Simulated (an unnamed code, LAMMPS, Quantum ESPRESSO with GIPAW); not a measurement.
# NMR parameters of a model of silicate glass, Si8Ca4O20, part 2 of 3

LAMMPS, the unnamed code and Quantum ESPRESSO with GIPAW; PBE.

So far: Melt and quench; Relaxation by DFT.

### 2. Relaxation by DFT (continued)

Level of this step: DFT, PBE, plane waves, PAW, scalar-relativistic, relaxation; PAW set soft_1 (unnamed code).

Step by step:

```tsv
step	energy less that of the first step (eV)	largest force component (eV/Å)	pressure (GPa)	volume (Å³)
1	0.0000	2.6508	6.04	430.36
2	-1.3304	1.4613	3.58	431.79
3	-1.8570	0.6771	-0.02	438.77
4	-2.0543	0.4684	0.08	437.87
5	-2.1021	0.4265	0.12	439.81
6	-2.1377	0.1693	-0.06	440.51
7	-2.1207	0.2664	-0.25	447.41
8	-2.1481	0.0731	0.03	442.82
9	-2.1441	0.1372	-0.15	444.53
10	-2.1511	0.0515	0.03	443.69
11	-2.1513	0.0509	0.01	444.39
12	-2.1484	0.0349	0.03	446.01
13*	-2.2054	0.0345	0.24	446.01
14	-2.2036	0.0638	-0.01	447.85
15	-2.2014	0.0724	-0.04	450.04
16	-2.2003	0.0621	-0.03	451.21
17	-2.2005	0.0431	0.02	451.42
18	-2.1974	0.0413	-0.03	452.33
19	-2.1999	0.0263	0.01	451.97
20*	-2.2133	0.0264	0.03	451.97
```

Relaxation steps marked * repeat the geometry before them on a plane-wave basis chosen anew for their cell, so energy and pressure can jump there. Relaxation steps 7, 9, 18 were tried and not accepted.

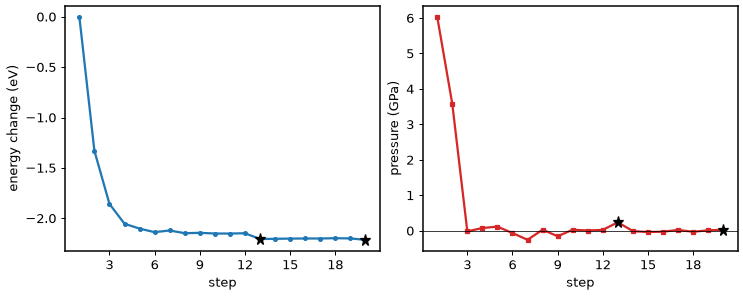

Energy and pressure along the relaxation. Stars mark steps on a basis chosen anew.

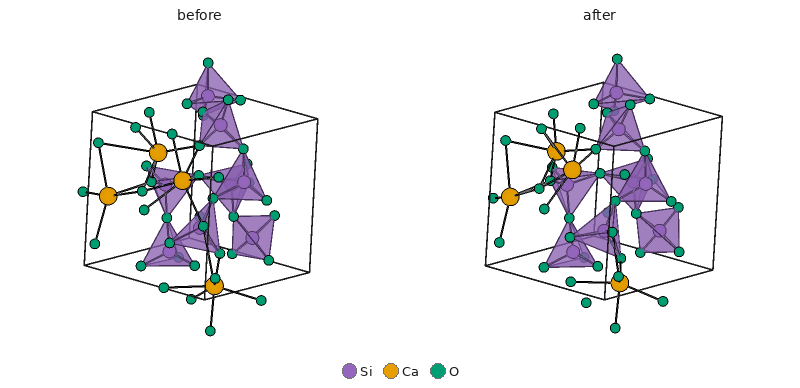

The structure before and after the relaxation, drawn at the same scale. Bonds to atoms that aren't drawn are left out.

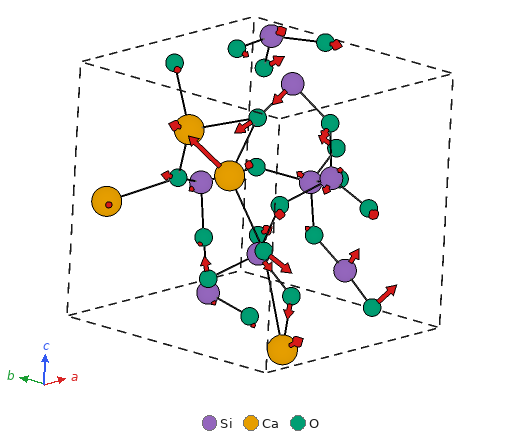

Displacements in the relaxation, exaggerated, measured against the changing cell; the longest in the cell stands for 0.74 Å. Bonds to atoms that aren't drawn are left out.

```tsv
cell as run	before	after	change
a (Å)	7.550	7.918	+4.9 %
b (Å)	7.550	7.566	+0.2 %
c (Å)	7.550	7.549	-0.0 %
α (°)	90.00	90.67	+0.7 %
β (°)	90.00	89.51	-0.5 %
γ (°)	90.00	88.41	-1.8 %
volume (Å³/atom)	13.45	14.12	+5.0 %
```

The atoms that moved most (Å, as changes of fractional coordinates times the final cell):

```tsv
atom	dx	dy	dz	length
Ca11	-0.260	0.515	0.467	0.742
O24	0.268	-0.280	-0.292	0.486
O27	0.232	-0.201	0.309	0.436
O25	-0.154	0.233	-0.222	0.357
Ca9	-0.019	-0.294	0.193	0.352
Si6	-0.248	0.083	-0.226	0.345
O30	0.105	-0.217	0.170	0.295
Si8	0.105	-0.096	0.250	0.287
```

Final coordinates:

```xyz
32
Lattice="7.9171 0.1076 0.0335 0.1076 7.5647 -0.0446 0.0335 -0.0446 7.5484" Properties=species:S:1:pos:R:3 pbc="T T T"
Si    4.2071    5.6590    0.3313
Si    4.1137    6.1894    3.5287
Si    2.3043    2.1955    2.4872
Si    7.2595    6.1055    7.5114
Si    6.3695    4.0231    3.7990
Si    3.4149    2.5793    7.1922
Si    4.5054    1.6556    4.5213
Si    7.8457    3.4684    1.2215
Ca    1.3560    0.2543    0.5308
Ca    1.7664    4.9630    5.8653
Ca   -0.1618    2.2791    5.9009
Ca    0.4942    6.5876    3.4901
O     4.1280    4.0255    0.0084
O     3.3914    2.5341    3.6813
O     5.9537    2.4646    4.3186
O     4.3538    1.6911    6.1580
O     2.6159    5.9642    4.0532
O     5.1813    5.0824    4.1488
O     7.7397    4.3652    4.5765
O     5.6590    6.1191    7.2453
O     6.5998    3.9190    2.1888
O     1.3631    3.4949    2.0452
O     2.9606    6.2878    7.2012
O     1.3992    0.9303    2.8675
O     2.0021    2.7406    6.4315
O     7.8170    4.4908    7.4708
O     7.6575    2.0369    0.5356
O     7.7384    6.6455    1.4178
O     3.1527    1.8020    1.0774
O     8.0797    6.8933    6.3114
O     4.2178    6.0187    1.9182
O     4.6298    0.1274    3.9823
```

### 3. Electric field gradients

Nuclei with spin above ½ feel the field gradient, which sets the width and offset of their lines. It is a ground-state property, so one SCF run gives it.

This step: DFT, PBE, plane waves, PAW, scalar-relativistic, field gradients; PAW set soft_1, on the relaxed atoms.

input.yaml reads:

```yaml
crystal:
  lattice:
    - [7.91706306, 0.10764218, 0.03346118]
    - [0.10764218, 7.56474653, -0.04459407]
    - [0.03346118, -0.04459407, 7.54844688]
  atoms:
    - { symbol: Si, position: [0.52113082, 0.74093224, 0.04596038] }
    - { symbol: Si, position: [0.50655439, 0.81375228, 0.47002924] }
[... 24 atom lines left out ...]
    - { symbol: O, position: [0.96344194, 0.25595696, 0.06819915] }
    - { symbol: O, position: [0.96486385, 0.86586634, 0.18866145] }
    - { symbol: O, position: [0.39444269, 0.23343233, 0.14235853] }
    - { symbol: O, position: [1.00474769, 0.90187246, 0.83698998] }
    - { symbol: O, position: [0.52092381, 0.78972719, 0.25647897] }
    - { symbol: O, position: [0.58240423, 0.01164971, 0.52505711] }
  symmetry: { detect: false }
kpoints:
  mp_grid: { grid: [2, 2, 2] }
scf:
  occupations: { method: fixed }
hamiltonian:
  xc: pbe
  pseudopotentials: { kind: paw, frozen_core: stored, paw: { folder: soft_1 } }
output:
  forces: true
  stress: true
  efg: { quadrupole_moments_barn: { Ca: -0.0408, O: -0.02558 } }
  write_density: true
  write_potential: true
  elf: true
  volumetric_format: npy
```

Launch:

```bash
> dft run input.yaml --threads 4 --pin off --max-ram 14336MiB --backend cpu --events-out ev --progress --plain --runs-dir out
```

Numbers of over 12 decimals in the logs are rounded to 6 here.

What it wrote:

```text
[... set-up, SCF cycles and energies left out ...]
--- PAW observables at the nuclei: V_zz in 10²¹ V/m², potentials from the cell's mean, atoms counted from 1 ---
  atom   1  Si V_zz =    -3.152779   η = 0.3818   by run symmetry: not_imposed
            electrostatic potential = -1355.498761 V   contact ρ = none
  atom   2  Si V_zz =    -3.158016   η = 0.2316   by run symmetry: not_imposed
            electrostatic potential = -1355.089755 V   contact ρ = none
  atom   3  Si V_zz =    +2.875771   η = 0.5713   by run symmetry: not_imposed
            electrostatic potential = -1355.037222 V   contact ρ = none
  atom   4  Si V_zz =    +3.248549   η = 0.2667   by run symmetry: not_imposed
            electrostatic potential = -1355.827500 V   contact ρ = none
  atom   5  Si V_zz =    +2.433247   η = 0.8091   by run symmetry: not_imposed
            electrostatic potential = -1355.149494 V   contact ρ = none
  atom   6  Si V_zz =    -1.894845   η = 0.5309   by run symmetry: not_imposed
            electrostatic potential = -1355.069070 V   contact ρ = none
  atom   7  Si V_zz =    +1.593933   η = 0.7174   by run symmetry: not_imposed
            electrostatic potential = -1354.275922 V   contact ρ = none
  atom   8  Si V_zz =    -3.006175   η = 0.1969   by run symmetry: not_imposed
            electrostatic potential = -1355.353848 V   contact ρ = none
  atom   9  Ca V_zz =    +5.042918   η = 0.6941   by run symmetry: not_imposed   C_q = -4.9750 MHz
            electrostatic potential = -2213.433463 V   contact ρ = none
  atom  10  Ca V_zz =    -3.740508   η = 0.8087   by run symmetry: not_imposed   C_q = +3.6902 MHz
            electrostatic potential = -2213.237493 V   contact ρ = none
  atom  11  Ca V_zz =    -6.129385   η = 0.9383   by run symmetry: not_imposed   C_q = +6.0469 MHz
            electrostatic potential = -2212.073375 V   contact ρ = none
  atom  12  Ca V_zz =    +4.702933   η = 0.4755   by run symmetry: not_imposed   C_q = -4.6396 MHz
            electrostatic potential = -2212.176543 V   contact ρ = none
  atom  13  O  V_zz =   +10.296987   η = 0.0819   by run symmetry: not_imposed   C_q = -6.3689 MHz
            electrostatic potential = -619.482815 V   contact ρ = none
  atom  14  O  V_zz =   +10.083960   η = 0.2728   by run symmetry: not_imposed   C_q = -6.2371 MHz
            electrostatic potential = -619.065012 V   contact ρ = none
  atom  15  O  V_zz =    +8.799406   η = 0.5808   by run symmetry: not_imposed   C_q = -5.4426 MHz
            electrostatic potential = -618.803419 V   contact ρ = none
  atom  16  O  V_zz =    +9.774375   η = 0.3441   by run symmetry: not_imposed   C_q = -6.0457 MHz
            electrostatic potential = -619.263254 V   contact ρ = none
  atom  17  O  V_zz =    +6.418886   η = 0.1998   by run symmetry: not_imposed   C_q = -3.9702 MHz
            electrostatic potential = -620.727987 V   contact ρ = none
  atom  18  O  V_zz =   +10.201357   η = 0.1682   by run symmetry: not_imposed   C_q = -6.3098 MHz
            electrostatic potential = -619.476229 V   contact ρ = none
  atom  19  O  V_zz =    +5.153957   η = 0.9970   by run symmetry: not_imposed   C_q = -3.1878 MHz
            electrostatic potential = -620.358153 V   contact ρ = none
  atom  20  O  V_zz =    +9.634278   η = 0.2474   by run symmetry: not_imposed   C_q = -5.9590 MHz
            electrostatic potential = -619.883567 V   contact ρ = none
  atom  21  O  V_zz =    +9.025550   η = 0.2541   by run symmetry: not_imposed   C_q = -5.5825 MHz
            electrostatic potential = -619.542903 V   contact ρ = none
  atom  22  O  V_zz =    +9.520488   η = 0.3982   by run symmetry: not_imposed   C_q = -5.8886 MHz
            electrostatic potential = -619.415496 V   contact ρ = none
  atom  23  O  V_zz =    +4.903383   η = 0.1078   by run symmetry: not_imposed   C_q = -3.0328 MHz
            electrostatic potential = -621.026581 V   contact ρ = none
  atom  24  O  V_zz =    +5.204567   η = 0.7672   by run symmetry: not_imposed   C_q = -3.2191 MHz
            electrostatic potential = -620.608783 V   contact ρ = none
  atom  25  O  V_zz =    +5.478276   η = 0.7444   by run symmetry: not_imposed   C_q = -3.3884 MHz
            electrostatic potential = -620.443102 V   contact ρ = none
  atom  26  O  V_zz =    +7.850817   η = 0.4508   by run symmetry: not_imposed   C_q = -4.8559 MHz
            electrostatic potential = -619.382497 V   contact ρ = none
  atom  27  O  V_zz =    +5.182174   η = 0.2505   by run symmetry: not_imposed   C_q = -3.2053 MHz
            electrostatic potential = -620.924328 V   contact ρ = none
  atom  28  O  V_zz =    +5.663917   η = 0.3495   by run symmetry: not_imposed   C_q = -3.5033 MHz
            electrostatic potential = -620.937532 V   contact ρ = none
  atom  29  O  V_zz =    +9.315074   η = 0.1943   by run symmetry: not_imposed   C_q = -5.7616 MHz
            electrostatic potential = -619.169910 V   contact ρ = none
  atom  30  O  V_zz =    +5.896854   η = 0.2704   by run symmetry: not_imposed   C_q = -3.6473 MHz
            electrostatic potential = -620.423583 V   contact ρ = none
  atom  31  O  V_zz =   +10.847728   η = 0.0993   by run symmetry: not_imposed   C_q = -6.7096 MHz
            electrostatic potential = -619.822808 V   contact ρ = none
  atom  32  O  V_zz =   +10.933095   η = 0.2056   by run symmetry: not_imposed   C_q = -6.7624 MHz
            electrostatic potential = -619.203370 V   contact ρ = none
--- Band table (eV; the first three rows and the last of 8) ---
[...]
```

Elapsed: 17 s, on 4 threads of Arm Neoverse V1, shared host; peak memory 1.5 GiB; 66 s of CPU time.

The largest coupling is 6.8 MHz, on O32 (bridging Si-O-Si).

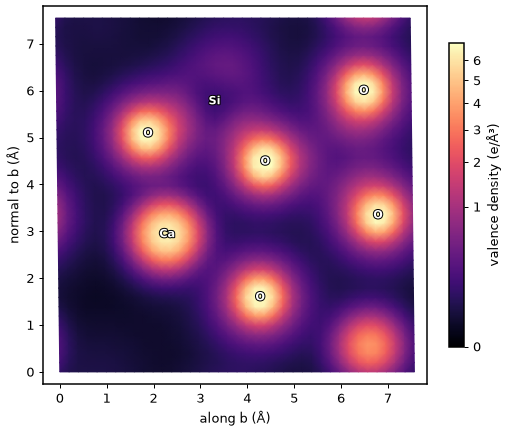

Valence density in the bc plane at fractional x = 0.984, with atoms of Si and Ca and O within 0.2 Å of it. It is the smooth field of the valence electrons, not physical close to the nuclei. The map starts off the cell's origin, so that atoms lie inside it. The colour scale is stretched toward low values.

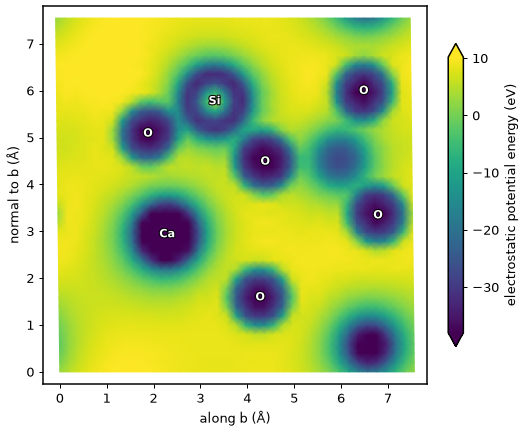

Electrostatic potential energy in the bc plane at fractional x = 0.984, with atoms of Si and Ca and O within 0.2 Å of it. With pseudopotentials it is smooth inside the atoms' cores, unlike the true potential. The map starts off the cell's origin, so that atoms lie inside it.

### 4. The SCF step for GIPAW

gipaw.x reads the ground state of pw.x, so the SCF is repeated there with files that carry the core reconstruction and a tight threshold.

A patched development version of Quantum ESPRESSO. The PAW files were made with ld1.x from the pslibrary 1.0.0 recipes, with GIPAW reconstruction switched on.

scf.in reads:

```
&control
  calculation = 'scf'
  prefix = 'x'
  outdir = './tmp/'
  pseudo_dir = './'
/
&system
  ibrav = 0
  nat = 32
  ntyp = 3
  ecutwfc = 50
  ecutrho = 330
  nbnd = 96
  nosym = .true.
/
&electrons
  conv_thr = 1.0d-09
  mixing_beta = 0.7
  electron_maxstep = 100
/
ATOMIC_SPECIES
  Si 28.085 Si.pbe-n-kjpaw_psl.1.0.0-gipaw.UPF
  Ca 40.078 Ca.pbe-spn-kjpaw_psl.1.0.0-gipaw.UPF
  O 15.999 O.pbe-n-kjpaw_psl.1.0.0-gipaw.UPF
CELL_PARAMETERS angstrom
  7.91706306 0.10764218 0.03346118
  0.10764218 7.56474653 -0.04459407
  0.03346118 -0.04459407 7.54844688
ATOMIC_POSITIONS crystal
  Si 0.52113082 0.74093224 0.04596038
  Si 0.50655439 0.81375228 0.47002924
  Si 0.28574901 0.28811237 0.32993983
  Si 0.90186045 0.80013655 0.99582500
  Si 0.79528204 0.52346755 0.50285065
  Si 0.42267674 0.34057122 0.95294155
  Si 0.56363554 0.21436475 0.59773730
  Si 0.98425851 0.44543170 0.16009391
  Ca 0.17055269 0.03159626 0.06974562
  Ca 0.21087035 0.65766385 0.77997213
  Ca -0.02791912 0.30629889 0.78366495
  Ca 0.04858085 0.87288596 0.46730014
  O 0.51426139 0.52483384 0.00193342
  O 0.42178994 0.33186518 0.48777458
  O 0.74526849 0.31855976 0.57069548
  O 0.54347956 0.22061832 0.81469150
  O 0.31742692 0.78708918 0.54020158
  O 0.64305981 0.66594571 0.55071137
  O 0.96732666 0.56685362 0.60534607
  O 0.69978262 0.80460327 0.96149228
  O 0.82549263 0.50802224 0.28930983
  O 0.16474224 0.46126559 0.27293214
  O 0.35859566 0.83174409 0.95732045
  O 0.17345583 0.12274427 0.37983653
  O 0.24433483 0.36383418 0.85309307
  O 0.97521594 0.58560615 0.98885282
  O 0.96344194 0.25595696 0.06819915
  O 0.96486385 0.86586634 0.18866145
  O 0.39444269 0.23343233 0.14235853
  O 1.00474769 0.90187246 0.83698998
  O 0.52092381 0.78972719 0.25647897
  O 0.58240423 0.01164971 0.52505711
K_POINTS automatic
  2 2 2 1 1 1
```

Launch:

```bash
> mpirun -np 4 pw.x -nk 2 -in scf.in > scf.out
```

What it wrote:

```text
bravais-lattice index     =            0
     lattice parameter (alat)  =      14.9626  a.u.
     unit-cell volume          =    3050.0368 (a.u.)^3
     number of atoms/cell      =           32
     number of atomic types    =            3
     number of electrons       =       192.00
     number of Kohn-Sham states=           96
     kinetic-energy cutoff     =      50.0000  Ry
     charge density cutoff     =     330.0000  Ry
     scf convergence threshold =      1.0E-09
     mixing beta               =       0.7000
     number of iterations used =            8  plain     mixing
     Exchange-correlation= SLA-PW-PBX-PBC
                           (   1   4   3   4   0   0   0)
[...]
Si                4.00    28.08500     Si( 1.00)
     Ca               10.00    40.07800     Ca( 1.00)
     O                 6.00    15.99900     O ( 1.00)

     No symmetry found
[...]
number of k points=     4
[...]
Dense  grid:   308777 G-vectors     FFT dimensions: (  90,  90,  90)

     Smooth grid:   145667 G-vectors     FFT dimensions: (  72,  72,  72)

     Check: negative core charge=   -0.000003

     Initial potential from superposition of free atoms

     starting charge     191.9761, renormalised to     192.0000
     Starting wfcs are  144 randomized atomic wfcs

     Self-consistent Calculation

     iteration #  1     ecut=    50.00 Ry     beta= 0.70
     Davidson diagonalization with overlap
     ethr =  1.00E-02,  avg # of iterations =  2.0

     total energy              =   -1737.39296604 Ry
     estimated scf accuracy    <      10.80557767 Ry

     iteration #  2     ecut=    50.00 Ry     beta= 0.70
     Davidson diagonalization with overlap
     ethr =  5.63E-03,  avg # of iterations =  6.5

     total energy              =   -1743.26926226 Ry
     estimated scf accuracy    <       8.75340784 Ry

     iteration #  3     ecut=    50.00 Ry     beta= 0.70
     Davidson diagonalization with overlap
     ethr =  4.56E-03,  avg # of iterations =  2.0

     total energy              =   -1742.56961634 Ry
     estimated scf accuracy    <       2.22831782 Ry

     iteration #  4     ecut=    50.00 Ry     beta= 0.70
     Davidson diagonalization with overlap
     ethr =  1.16E-03,  avg # of iterations =  6.5

     total energy              =   -1745.64104470 Ry
     estimated scf accuracy    <       2.59572217 Ry

     iteration #  5     ecut=    50.00 Ry     beta= 0.70
     Davidson diagonalization with overlap
     ethr =  1.16E-03,  avg # of iterations =  2.0

     total energy              =   -1745.40501620 Ry
     estimated scf accuracy    <       2.54404148 Ry

     iteration #  6     ecut=    50.00 Ry     beta= 0.70
     Davidson diagonalization with overlap
     ethr =  1.16E-03,  avg # of iterations =  1.0

     total energy              =   -1743.85559540 Ry
     estimated scf accuracy    <       2.08194517 Ry

[...]
total energy              =   -1744.92522445 Ry
[...]
iteration # 39     ecut=    50.00 Ry     beta= 0.70
     Davidson diagonalization with overlap
     ethr =  1.18E-12,  avg # of iterations =  8.0

     total energy              =   -1744.92522445 Ry
     estimated scf accuracy    <          3.1E-09 Ry

     iteration # 40     ecut=    50.00 Ry     beta= 0.70
     Davidson diagonalization with overlap
     ethr =  1.18E-12,  avg # of iterations =  2.0

     total energy              =   -1744.92522445 Ry
     estimated scf accuracy    <          1.6E-09 Ry

     iteration # 41     ecut=    50.00 Ry     beta= 0.70
     Davidson diagonalization with overlap
     ethr =  8.42E-13,  avg # of iterations =  6.0

     End of self-consistent calculation
     [one-electron energies left out]

!    total energy              =   -1744.92522445 Ry
     total all-electron energy =    -13097.713954 Ry
     estimated scf accuracy    <          9.9E-10 Ry

     The total energy is the sum of the following terms:
     one-electron contribution =    -506.57312460 Ry
     hartree contribution      =     354.33214178 Ry
     xc contribution           =    -250.76473498 Ry
     ewald contribution        =    -625.90664209 Ry
     one-center paw contrib.   =    -716.01286456 Ry

     convergence has been achieved in  41 iterations
[...]
JOB DONE.
```

(Part 2 of 3 ends here.)

[Banner, clock, file and message-heading lines were taken out of the pw.x and gipaw.x logs.]

[Logs are printed without paths, hosts, clocks, repeated set-up lines and the standing remarks that a program may print on its own settings, such as how far it seeks lower states.]

[Hosts, paths, dates, database ids (printed as entryN), source tags and the programs' standing remarks are cut or masked in the printed files.]

[Where a shifted k mesh is named, it is that of the shielding runs; field gradients and relaxations by the unnamed code can have run on the unshifted mesh.]

[This study's Quantum ESPRESSO runs used a patched development version (8.0dev).]
